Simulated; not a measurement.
# SrAl4Bi2: one candidate structure

Where does SrAl4Bi2 go from the start given, YTi2Ga4 type (I4/mmm, No. 139)?

Computed with an electronic-structure code (DFT PBE, scalar-relativistic, plane waves, PAW, unless a step's input says otherwise).

## (1) The system as given

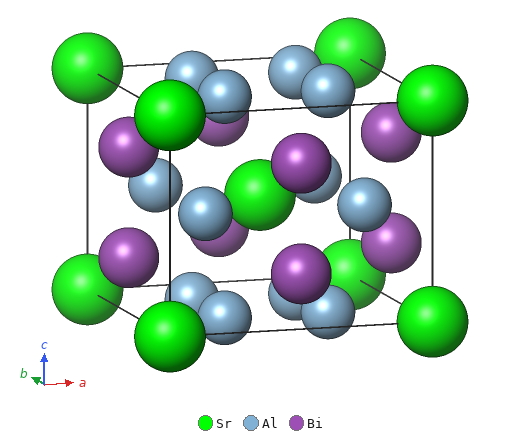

The starting structure, seen slightly off an axis (strontium green, aluminium light blue, bismuth purple). Atoms on the faces are drawn again on the opposite ones. The cell drawn here is the conventional one.

As a file:

```xyz
7
Lattice="-3.5894 3.5894 2.9327 3.5894 -3.5894 2.9327 3.5894 3.5894 -2.9327" Properties=species:S:1:pos:R:3 pbc="T T T"
Sr    0.0000    0.0000    0.0000
Al    2.1752    2.1752    0.0000
Al    1.4142   -1.4142    2.9327
Al    1.4142    1.4142    2.9327
Al   -1.4142    1.4142    2.9327
Bi    0.0000    3.5894    1.4664
Bi    3.5894    0.0000    1.4664
```

This is candidate A: YTi2Ga4 type (I4/mmm, No. 139).

## (2) Quick check of gap, pressure and forces (candidate A)

input.yaml

```yaml
crystal:
  lattice:
    - [-3.5894124709, 3.5894124709, 2.9327082822]
    - [3.5894124709, -3.5894124709, 2.9327082822]
    - [3.5894124709, 3.5894124709, -2.9327082822]
  atoms:
    - { symbol: Sr, position: [0.0, 0.0, 0.0] }
    - { symbol: Al, position: [0.303, 0.303, 0.606] }
    - { symbol: Al, position: [0.303, 0.697, 0.0] }
    - { symbol: Al, position: [0.697, 0.697, 0.394] }
    - { symbol: Al, position: [0.697, 0.303, 0.0] }
    - { symbol: Bi, position: [0.75, 0.25, 0.5] }
    - { symbol: Bi, position: [0.25, 0.75, 0.5] }
basis:
  ecutwfc: 420
kpoints:
  mp_grid: { grid: [4, 4, 4] }
hamiltonian:
  xc: pbe
scf:
  occupations: { method: gaussian, width: 0.1 }
  lower_state_search: "off"
output:
  forces: true
  stress: true
  eigenvalues: true
```

Command:

```console
> dft run input.yaml --threads 1 --pin off --max-ram 2560MiB --backend cpu --events-out ev --progress --plain --runs-dir out
```

The log of the run (excerpt; [...] marks lines left out):

```text
[...]
SCF converged after 6 iterations
Free energy (F): -30484.733909 eV
[...]
E sigma→0 (E₀):  -30484.721144 eV
Entropy (-TS):   -0.025531 eV (-3.647 meV/atom)
Fermi energy:    10.570975 eV
[...]
--- Forces (eV/Å), atoms counted from 1 ---
  atom   1  Sr    -0.00000000     0.00000000     0.00000000
  atom   2  Al     0.58767620     0.58767620     0.00000000
  atom   3  Al    -0.58767620     0.58767620     0.00000000
  atom   4  Al    -0.58767620    -0.58767620     0.00000000
  atom   5  Al     0.58767620    -0.58767620     0.00000000
  atom   6  Bi     0.00000000     0.00000000     0.00000000
  atom   7  Bi     0.00000000     0.00000000     0.00000000
[...]
--- Stress (GPa, compression-positive) ---
       14.277064       0.000000       0.000000
        0.000000      14.277064       0.000000
       -0.000000      -0.000000      16.257872
  P = ⅓ Tr σ = 14.9373 GPa (149.373 kbar)
--- Band table (eV; the first three rows and the last of 13) ---
[...]
```

Run time: 3.1 s. Hardware: 1 thread of Arm Neoverse V2, shared host; peak memory 0.39 GiB.

The probe gives pressure 14.9 GPa, largest force 0.83 eV/Å, gap on this mesh none (metal). Stress or forces are large, so a loose relaxation on a coarse mesh comes first.

(Continued in part 2 of 3.)
